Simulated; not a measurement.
## Geometry relaxation of SiNH$_{3}$Cl$_{2}$O

System: SiNH$_{3}$Cl$_{2}$O.
Method: UKS r2SCAN-D4/def2-SVP.

The input holds or restrains some coordinates. It belongs to a series of runs on one base structure; here: pulled along the bonds that form and break, towards end A. Figures and captions count atoms from 1; the log counts them from 0 in places.

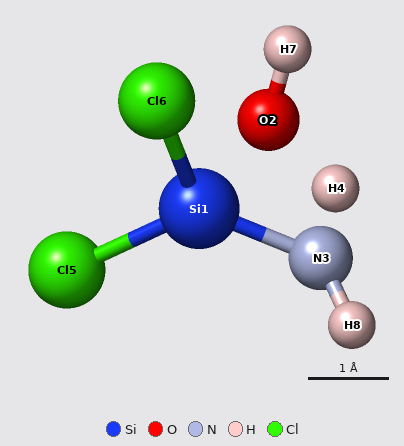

Figure 1. The starting structure (ball-and-stick view, seen at a tilt; atoms are numbered from 1 in the order of the input).

Input
```yaml
crystal:
  periodic: [false, false, false]
  atoms:
    - { symbol: Si, position_ang: [-0.2825, 0.5503, 0.4435] }
    - { symbol: O, position_ang: [1.3338, -0.4548, -0.3617] }
    - { symbol: "N", position_ang: [-0.9702, -0.3259, -0.7776] }
    - { symbol: H, position_ang: [0.2816, -0.7485, -1.0281] }
    - { symbol: Cl, position_ang: [0.2169, 2.4869, 0.417] }
    - { symbol: Cl, position_ang: [-0.3517, -0.0585, 2.3626] }
    - { symbol: H, position_ang: [1.6421, -1.1931, 0.162] }
    - { symbol: H, position_ang: [-1.8699, -0.2565, -1.2177] }
magnetization:
  spin_polarized: true
basis:
  gaussian: { orbitals: def2-SVP }
hamiltonian:
  xc: r2scan
  dispersion: d4
relax:
  f_tol: 0.15
  max_steps: 25
  restrain:
    - { distance: [3, 1], at: 2.27, k: 30.0 }
    - { distance: [0, 1], at: 1.77, k: 30.0 }
    - { distance: [3, 2], at: 1.02, k: 30.0 }
```

Run as:
```bash
dft run input.yaml --threads 4 --pin off --max-ram 5120MiB --backend cpu --events-out ev --progress --plain --runs-dir out
```

What the program printed
```
The last accepted step is kept in [file] (removed where the run ends without a failure and the disk answers)
Engine: dft, aarch64-unknown-linux-gnu
Functional definition: r2SCAN
  parameter k0 = 0.174
  parameter k1 = 0.065
  parameter a1 = 4.9479
  exchange = r2scan_x(k0 = k0, k1 = k1, a1 = a1)
  correlation = r2scan_c
1075 factors; their error is unknown
mean field evaluation 1: about -36483.3431 eV, gradient 5.2e1 eV
mean field evaluation 2: about -36415.9446 eV, gradient 1.2e2 eV
mean field evaluation 4: about -36493.8215 eV, gradient 6.9e0 eV
mean field evaluation 8: about -36494.0194 eV, gradient 1.8e-1 eV
mean field evaluation 16: about -36493.9484 eV, gradient 8.1e-5 eV
mean field -36493.94835557 eV, -1341.1278655804 hartree, gradient 8.3e-5 eV, S^2 0.000000; 0 other end points of the search recorded, 0 dependent functions left out
the calculation of the forces begins
reference -36493.94836410 eV, -1341.1278658939 hartree; 33, 33 occupied and 64, 64 virtual orbitals, 1075 factors
relax step   1: F+E_penalty+E_count = -36494.00577713 eV  Δ(F+E_penalty+E_count) = +0.000e0 eV  max|allowed force component| = 2.506e0 eV/Å  E_restraint = 17.61408549 eV  max|allowed force component, restraints' pulls added| = 3.442e1 eV/Å  Δτ_max = 0.0000 Å  (31 SCF iters, accepted)
  distance H 3 - O 1 = 1.2796 Å
  distance Si 0 - O 1 = 2.0666 Å
  distance H 3 - N 2 = 1.3447 Å
these checks for a lower state are left out or cut short: starts, cluster_reference, orbital_swaps, neighbouring_geometries, increment
1075 factors; their error is unknown
mean field -36494.70825132 eV, -1341.1557912345 hartree, gradient 7.2e-6 eV, S^2 0.000000; 0 other end points of the search recorded, 0 dependent functions left out
[... from here on the field's lines of each further geometry are left out, up to the last ...]
relax step   2: F+E_penalty+E_count = -36494.76413752 eV  Δ(F+E_penalty+E_count) = -7.584e-1 eV  max|allowed force component| = 3.848e0 eV/Å  E_restraint = 7.48930854 eV  max|allowed force component, restraints' pulls added| = 2.302e1 eV/Å  Δτ_max = 0.1950 Å  (39 SCF iters, accepted)
relax step   3: F+E_penalty+E_count = -36495.71715291 eV  Δ(F+E_penalty+E_count) = -9.530e-1 eV  max|allowed force component| = 3.955e0 eV/Å  E_restraint = 1.82428404 eV  max|allowed force component, restraints' pulls added| = 9.766e0 eV/Å  Δτ_max = 0.1950 Å  (38 SCF iters, accepted)
relax step   4: F+E_penalty+E_count = -36496.45340314 eV  Δ(F+E_penalty+E_count) = -7.363e-1 eV  max|allowed force component| = 1.466e0 eV/Å  E_restraint = 0.04071544 eV  max|allowed force component, restraints' pulls added| = 1.329e0 eV/Å  Δτ_max = 0.1922 Å  (38 SCF iters, accepted)
relax step   5: F+E_penalty+E_count = -36496.54377132 eV  Δ(F+E_penalty+E_count) = -9.037e-2 eV  max|allowed force component| = 1.323e0 eV/Å  E_restraint = 0.06776933 eV  max|allowed force component, restraints' pulls added| = 1.534e0 eV/Å  Δτ_max = 0.1852 Å  (31 SCF iters, accepted)
relax step   6: F+E_penalty+E_count = -36496.58294431 eV  Δ(F+E_penalty+E_count) = -3.917e-2 eV  max|allowed force component| = 1.204e0 eV/Å  E_restraint = 0.05322952 eV  max|allowed force component, restraints' pulls added| = 2.903e-1 eV/Å  Δτ_max = 0.0451 Å  (33 SCF iters, accepted)
relax step   7: F+E_penalty+E_count = -36496.59676023 eV  Δ(F+E_penalty+E_count) = -1.382e-2 eV  max|allowed force component| = 1.516e0 eV/Å  E_restraint = 0.05250670 eV  max|allowed force component, restraints' pulls added| = 2.708e-1 eV/Å  Δτ_max = 0.0935 Å  (30 SCF iters, accepted)
relax step   8: F+E_penalty+E_count = -36496.60152931 eV  Δ(F+E_penalty+E_count) = -4.769e-3 eV  max|allowed force component| = 1.582e0 eV/Å  E_restraint = 0.05292441 eV  max|allowed force component, restraints' pulls added| = 2.088e-1 eV/Å  Δτ_max = 0.0185 Å  (32 SCF iters, accepted)
relax step   9: F+E_penalty+E_count = -36496.59538074 eV  Δ(F+E_penalty+E_count) = +6.149e-3 eV  max|allowed force component| = 2.060e0 eV/Å  E_restraint = 0.04958228 eV  max|allowed force component, restraints' pulls added| = 1.192e0 eV/Å  Δτ_max = 0.1952 Å  (38 SCF iters, rejected (line search))
relax step  10: F+E_penalty+E_count = -36496.62198136 eV  Δ(F+E_penalty+E_count) = -2.045e-2 eV  max|allowed force component| = 1.604e0 eV/Å  E_restraint = 0.05120687 eV  max|allowed force component, restraints' pulls added| = 1.913e-1 eV/Å  Δτ_max = 0.0973 Å  (31 SCF iters, accepted)
relax step  11: F+E_penalty+E_count = -36496.63495940 eV  Δ(F+E_penalty+E_count) = -1.298e-2 eV  max|allowed force component| = 1.513e0 eV/Å  E_restraint = 0.04975099 eV  max|allowed force component, restraints' pulls added| = 5.834e-1 eV/Å  Δτ_max = 0.0980 Å  (31 SCF iters, accepted)
relax step  12: F+E_penalty+E_count = -36496.67983627 eV  Δ(F+E_penalty+E_count) = -4.488e-2 eV  max|allowed force component| = 1.423e0 eV/Å  E_restraint = 0.05459109 eV  max|allowed force component, restraints' pulls added| = 2.888e-1 eV/Å  Δτ_max = 0.1500 Å  (31 SCF iters, accepted)
relax step  13: F+E_penalty+E_count = -36496.70096152 eV  Δ(F+E_penalty+E_count) = -2.113e-2 eV  max|allowed force component| = 1.357e0 eV/Å  E_restraint = 0.05074181 eV  max|allowed force component, restraints' pulls added| = 2.576e-1 eV/Å  Δτ_max = 0.2000 Å  (38 SCF iters, accepted)
relax step  14: F+E_penalty+E_count = -36496.70734274 eV  Δ(F+E_penalty+E_count) = -6.381e-3 eV  max|allowed force component| = 1.174e0 eV/Å  E_restraint = 0.05637068 eV  max|allowed force component, restraints' pulls added| = 2.484e-1 eV/Å  Δτ_max = 0.1832 Å  (32 SCF iters, accepted)
the calculation of the forces begins
reference -36496.65614557 eV, -1341.2273750278 hartree; 33, 33 occupied and 64, 64 virtual orbitals, 1075 factors
relax step  15: F+E_penalty+E_count = -36496.71273237 eV  Δ(F+E_penalty+E_count) = -5.390e-3 eV  max|allowed force component| = 1.519e0 eV/Å  E_restraint = 0.05158428 eV  max|allowed force component, restraints' pulls added| = 1.419e-1 eV/Å  Δτ_max = 0.0450 Å  (30 SCF iters, accepted)
  distance H 3 - O 1 = 2.2874 Å
  distance Si 0 - O 1 = 1.7140 Å
  distance H 3 - N 2 = 1.0193 Å
1075 factors; their error is unknown
mean field evaluation 128: about -36496.7265 eV, gradient 1.8e-1 eV
```

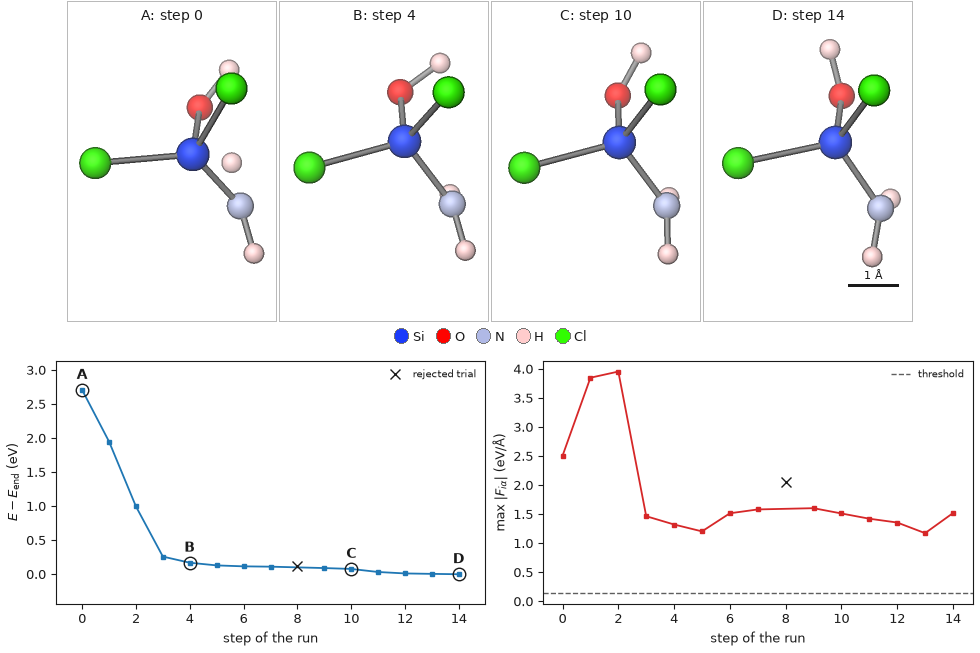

Figure 2. Frames of the restrained relaxation (ball-and-stick view, seen at a tilt) above the curves, on which the letters mark them (the first geometry is step 0 here and step 1 in the log).

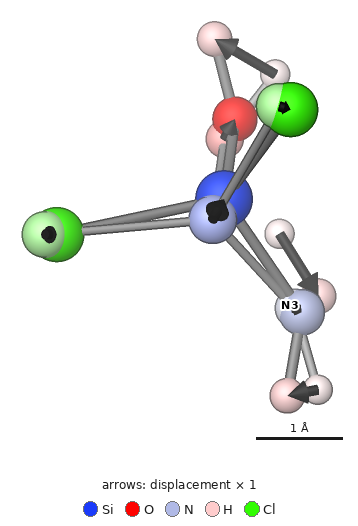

Figure 3. Start (faint) and end (solid) with the displacements as black arrows, at true length (ball-and-stick view, seen at a tilt). The two geometries are laid on each other by the best rigid fit. The energy falls by 2.707 eV in 14 geometry steps. Largest force component: 2.5 eV/Å at the start, 1.5 eV/Å at the end. The line search rejected the trial step at point 8 (counted from 0) and went back. H4 moves most after the best rigid fit: 0.86 Å. By element the largest moves are H 0.86 Å, Si 0.41 Å, O 0.28 Å, Cl 0.21 Å, N 0.10 Å. Among the contacts that change: Si1–O2 2.067 → 1.714 Å, N3–H4 1.345 → 1.019 Å, Si1–Cl5 2.000 → 2.061 Å, Si1–Cl6 2.015 → 2.063 Å. New bonds form: N3–H4 (1.34 → 1.02 Å). Among the angles that change: O2–Si1–N3 77.3° → 97.1°, N3–Si1–Cl5 127.4° → 115.4°, O2–Si1–Cl5 105.7° → 112.9°. (Atoms are counted from 1 in the order of the input.)

```
mean field -36496.65613711 eV, -1341.2273747168 hartree, gradient 1.4e-5 eV, S^2 0.000000; 1 other end points of the search recorded, 0 dependent functions left out
the calculation of the forces begins
reference -36496.65614557 eV, -1341.2273750278 hartree; 33, 33 occupied and 64, 64 virtual orbitals, 1075 factors
Total energy: -36496.71274084 eV, -1341.2294548653 hartree
Atom 0 at    -0.004471     0.257989     0.378939 Å, force     1.519225    -0.934650    -0.430645 eV/Å
Atom 1 at     1.400900    -0.586273    -0.121029 Å, force    -0.980873     0.926911     0.790760 eV/Å
Atom 2 at    -1.051359    -0.367313    -0.788316 Å, force    -0.049605     0.030087     0.016351 eV/Å
Atom 3 at    -0.460163    -0.919407    -1.408551 Å, force    -0.405251    -0.056219    -0.277204 eV/Å
Atom 4 at     0.235793     2.304792     0.347745 Å, force    -0.018091     0.020454    -0.013036 eV/Å
Atom 5 at    -0.454006    -0.208934     2.337820 Å, force    -0.006908     0.016394    -0.077421 eV/Å
Atom 6 at     2.136737    -0.607507     0.504836 Å, force    -0.048725     0.011739     0.000381 eV/Å
Atom 7 at    -1.803332     0.126553    -1.251443 Å, force    -0.009772    -0.014715    -0.009184 eV/Å
Dipole moment:     0.052665    -0.076480    -0.255296 e Å
```

Trajectory as extended XYZ (Å, eV, eV/Å), 15 frames, from step=1 to step=15
```
8
Properties=species:S:1:pos:R:3:forces:R:3 step=1 energy=-36494.00578
Si   -0.2825    0.5503    0.4435    1.8882  -2.5064  -2.0870
O     1.3338   -0.4548   -0.3617   -1.3859   1.5317   0.2430
N    -0.9702   -0.3259   -0.7776    0.6449   0.1049   0.1709
H     0.2816   -0.7485   -1.0281   -0.9244   0.6078   0.6656
Cl    0.2169    2.4869    0.4170    0.0901   0.9271   0.0022
Cl   -0.3517   -0.0585    2.3626   -0.1143  -0.1352   0.8249
H     1.6421   -1.1931    0.1620    0.1766  -0.5104   0.4932
H    -1.8699   -0.2565   -1.2177   -0.3752  -0.0195  -0.3128
8
Properties=species:S:1:pos:R:3:forces:R:3 step=2 energy=-36494.76414
Si   -0.2091    0.5027    0.4093    3.8484  -1.7273  -0.4469
O     1.4077   -0.3741   -0.2529   -1.7949   1.6048   0.6702
N    -0.9506   -0.3400   -0.7955    0.8919  -0.5301  -0.5598
H     0.1035   -0.7657   -1.1056   -2.6194   0.8236   0.0331
Cl    0.2171    2.4912    0.4166   -0.2331   0.2155  -0.1363
Cl   -0.3522   -0.0596    2.3676   -0.3287  -0.0246   0.2600
H     1.6524   -1.1991    0.1771   -0.0025  -0.0715   0.5494
H    -1.8688   -0.2555   -1.2165    0.2383  -0.2904  -0.3697
8
Properties=species:S:1:pos:R:3:forces:R:3 step=3 energy=-36495.71715
Si   -0.1171    0.4648    0.3965    3.9547  -1.4020  -0.2182
O     1.4771   -0.2956   -0.1470   -1.8084   1.0821   1.0412
N    -0.9305   -0.3517   -0.8087   -0.6753   0.3585   0.2554
H    -0.0712   -0.7908   -1.1884   -1.1740  -0.1206  -0.9206
Cl    0.2117    2.4894    0.4135   -0.2929  -0.1123  -0.2111
Cl   -0.3587   -0.0594    2.3685   -0.3784  -0.0321   0.0396
H     1.6488   -1.1969    0.1844   -0.2122   0.5499   0.1987
H    -1.8599   -0.2598   -1.2188    0.5866  -0.3234  -0.1849
8
Properties=species:S:1:pos:R:3:forces:R:3 step=4 energy=-36496.45340
Si    0.0130    0.4173    0.3954    1.4656  -0.6643  -0.4642
O     1.5469   -0.2310   -0.0380   -1.2458   1.1849   0.4464
N    -0.9351   -0.3460   -0.8013    1.1077   0.2186   0.8586
H    -0.2048   -0.8463   -1.3150   -0.8665  -0.0159  -0.5749
Cl    0.1937    2.4696    0.3911   -0.1191  -0.2255  -0.1839
Cl   -0.3900   -0.0658    2.3650   -0.1744  -0.0703  -0.1533
H     1.6295   -1.1565    0.1914    0.1342  -0.4349   0.2620
H    -1.8531   -0.2413   -1.1888   -0.3017   0.0074  -0.1907
8
Properties=species:S:1:pos:R:3:forces:R:3 step=5 energy=-36496.54377
Si    0.0527    0.3982    0.4031    1.0317  -0.8450  -0.5804
O     1.5624   -0.2634   -0.0643   -0.8394  -0.3364   1.1922
N    -0.9349   -0.3454   -0.7591    1.0297  -0.3451  -0.4485
H    -0.2254   -0.7071   -1.4353   -1.3227   0.2097   0.2110
Cl    0.1748    2.4430    0.2849    0.0505  -0.0228   0.0919
Cl   -0.4459   -0.1211    2.3384    0.0479   0.1071  -0.0854
H     1.7030   -1.1674    0.3199   -0.1228   1.1462  -0.4008
H    -1.8866   -0.2369   -1.0876    0.1251   0.0863   0.0199
8
Properties=species:S:1:pos:R:3:forces:R:3 step=6 energy=-36496.58294
Si    0.0456    0.3832    0.3973    1.2045  -0.7009  -0.5277
O     1.5522   -0.2769   -0.0823   -1.0326   0.6735   0.8141
N    -0.9358   -0.3564   -0.7657    0.2113   0.0182   0.1994
H    -0.2482   -0.7087   -1.4266   -0.5281  -0.2039  -0.5203
Cl    0.1870    2.4262    0.3041    0.0138   0.0498   0.0261
Cl   -0.4432   -0.1095    2.3375    0.0245   0.0108  -0.0396
H     1.7221   -1.1309    0.3384    0.0863   0.0583   0.0304
H    -1.8795   -0.2271   -1.1027    0.0202   0.0942   0.0177
8
Properties=species:S:1:pos:R:3:forces:R:3 step=7 energy=-36496.59676
Si    0.0304    0.3737    0.3946    1.5160  -0.6649  -0.5466
O     1.5330   -0.2815   -0.1058   -1.0565   0.8326   0.7430
N    -0.9474   -0.3730   -0.7600    0.1386  -0.0265   0.1426
H    -0.2800   -0.7793   -1.4103   -0.4436  -0.1198  -0.4241
Cl    0.1808    2.4177    0.3117   -0.0629   0.0400   0.0162
Cl   -0.4314   -0.1286    2.3373    0.0184   0.0121  -0.0180
H     1.7665   -1.0857    0.3662    0.1608  -0.1618   0.1835
H    -1.8518   -0.1433   -1.1336   -0.2708   0.0883  -0.0965
8
Properties=species:S:1:pos:R:3:forces:R:3 step=8 energy=-36496.60153
Si    0.0295    0.3726    0.3906    1.5821  -0.6771  -0.5072
O     1.5300   -0.2899   -0.1071   -1.0662   0.8859   0.6986
N    -0.9484   -0.3742   -0.7613    0.0267  -0.0255   0.0442
H    -0.2838   -0.7801   -1.4162   -0.4613  -0.1048  -0.3854
Cl    0.1756    2.4175    0.3115   -0.0598   0.0303   0.0095
Cl   -0.4218   -0.1328    2.3340   -0.0004   0.0108   0.0074
H     1.7712   -1.0799    0.3831    0.1719  -0.1843   0.2088
H    -1.8522   -0.1333   -1.1345   -0.1931   0.0647  -0.0759
8
Properties=species:S:1:pos:R:3:forces:R:3 step=9 energy=-36496.59538 accepted=F
Si    0.0246    0.3409    0.3678    1.8107  -0.6572  -0.4038
O     1.5039   -0.3613   -0.1515   -0.3749  -0.4117   2.0597
N    -0.9764   -0.3808   -0.7695   -0.7786   0.1264  -0.5721
H    -0.3377   -0.8094   -1.4441   -0.5622  -0.0105  -0.1754
Cl    0.1395    2.3920    0.3083   -0.0359   0.0330   0.0000
Cl   -0.3776   -0.1656    2.3196   -0.0137  -0.0246   0.0745
H     1.8754   -1.0011    0.5282   -0.5361   1.1914  -1.1425
H    -1.8517   -0.0149   -1.1588    0.4907  -0.2468   0.1597
8
Properties=species:S:1:pos:R:3:forces:R:3 step=10 energy=-36496.62198
Si    0.0297    0.3554    0.3794    1.6037  -0.6661  -0.4826
O     1.5187   -0.3298   -0.1269   -0.9980   0.5961   0.9218
N    -0.9645   -0.3745   -0.7675   -0.1784   0.0062  -0.1159
H    -0.3094   -0.7881   -1.4299   -0.4987  -0.0939  -0.3234
Cl    0.1549    2.4047    0.3079   -0.0313   0.0142   0.0090
Cl   -0.3967   -0.1487    2.3286   -0.0004  -0.0082   0.0197
H     1.8220   -1.0409    0.4563    0.0703   0.1565  -0.0205
H    -1.8547   -0.0782   -1.1480    0.0327  -0.0048  -0.0081
8
Properties=species:S:1:pos:R:3:forces:R:3 step=11 energy=-36496.63496
Si    0.0314    0.3398    0.3694    1.5127  -0.7002  -0.4991
O     1.5052   -0.3727   -0.1458   -0.7525   0.2171   1.4033
N    -0.9825   -0.3719   -0.7737   -0.2037   0.0510  -0.1671
H    -0.3368   -0.7979   -1.4392   -0.5261  -0.0934  -0.2873
Cl    0.1458    2.3924    0.3074   -0.0037  -0.0004   0.0114
Cl   -0.3827   -0.1641    2.3226    0.0160  -0.0136   0.0158
H     1.8782   -0.9916    0.5198   -0.1970   0.5834  -0.5089
H    -1.8586   -0.0340   -1.1604    0.1544  -0.0439   0.0319
8
Properties=species:S:1:pos:R:3:forces:R:3 step=12 energy=-36496.67984
Si    0.0243    0.3160    0.3631    1.4226  -0.7534  -0.5213
O     1.4741   -0.4357   -0.1541   -0.8742   0.5696   1.0768
N    -1.0135   -0.3618   -0.7817   -0.0426   0.0397  -0.0790
H    -0.3877   -0.8524   -1.4206   -0.4987  -0.0925  -0.2973
Cl    0.1605    2.3687    0.3172   -0.0112   0.0168   0.0162
Cl   -0.3768   -0.1925    2.3184    0.0118  -0.0039   0.0260
H     1.9655   -0.8765    0.5601   -0.0904   0.2403  -0.2373
H    -1.8462    0.0341   -1.2024    0.0827  -0.0167   0.0159
8
Properties=species:S:1:pos:R:3:forces:R:3 step=13 energy=-36496.70096
Si    0.0146    0.2739    0.3581    1.3569  -0.7721  -0.5492
O     1.4358   -0.5361   -0.1560   -0.9844   0.8788   1.0543
N    -1.0450   -0.3606   -0.7915    0.0913  -0.0242   0.0601
H    -0.4409   -0.8950   -1.4148   -0.4757  -0.1018  -0.3313
Cl    0.2010    2.3247    0.3319   -0.0070   0.0367  -0.0050
Cl   -0.3764   -0.2165    2.3204   -0.0158  -0.0169   0.0140
H     2.0364   -0.6917    0.5887    0.0731  -0.0286  -0.1901
H    -1.8254    0.1012   -1.2369   -0.0384   0.0281  -0.0526
8
Properties=species:S:1:pos:R:3:forces:R:3 step=14 energy=-36496.70734
Si    0.0162    0.2669    0.3818    1.1740  -0.8998  -0.4005
O     1.4076   -0.5905   -0.1270   -0.9174   0.9745   0.8090
N    -1.0554   -0.3568   -0.7641    0.0289  -0.0968  -0.2309
H    -0.4807   -0.9378   -1.3730   -0.3319  -0.1141  -0.2351
Cl    0.2148    2.3202    0.3531    0.0691  -0.0566  -0.0049
Cl   -0.4852   -0.2169    2.3256    0.1234   0.0499  -0.0548
H     2.1615   -0.6179    0.4771   -0.0727   0.0257   0.0158
H    -1.7787    0.1327   -1.2734   -0.0733   0.1173   0.1014
8
Properties=species:S:1:pos:R:3:forces:R:3 step=15 energy=-36496.71273
Si   -0.0045    0.2580    0.3789    1.5192  -0.9346  -0.4306
O     1.4009   -0.5863   -0.1210   -0.9809   0.9269   0.7908
N    -1.0514   -0.3673   -0.7883   -0.0496   0.0301   0.0164
H    -0.4602   -0.9194   -1.4086   -0.4053  -0.0562  -0.2772
Cl    0.2358    2.3048    0.3477   -0.0181   0.0205  -0.0130
Cl   -0.4540   -0.2089    2.3378   -0.0069   0.0164  -0.0774
H     2.1367   -0.6075    0.5048   -0.0487   0.0117   0.0004
H    -1.8033    0.1266   -1.2514   -0.0098  -0.0147  -0.0092
```

Key numbers

| quantity | value |
| --- | --- |
| outcome | converged under the restraints of the input |
| total energy | −36496.7127 eV |
| mean-field energy | −36496.6561 eV |
| largest force (length of the vector) at the end, held atoms and coordinates included | 1.835 eV/Å |
| hardware | 4 threads of Arm Neoverse N1, 16 GiB of memory available, shared host |
| wall time | 94 s (CPU time 6 min) |
| peak memory | 0.24 GiB |
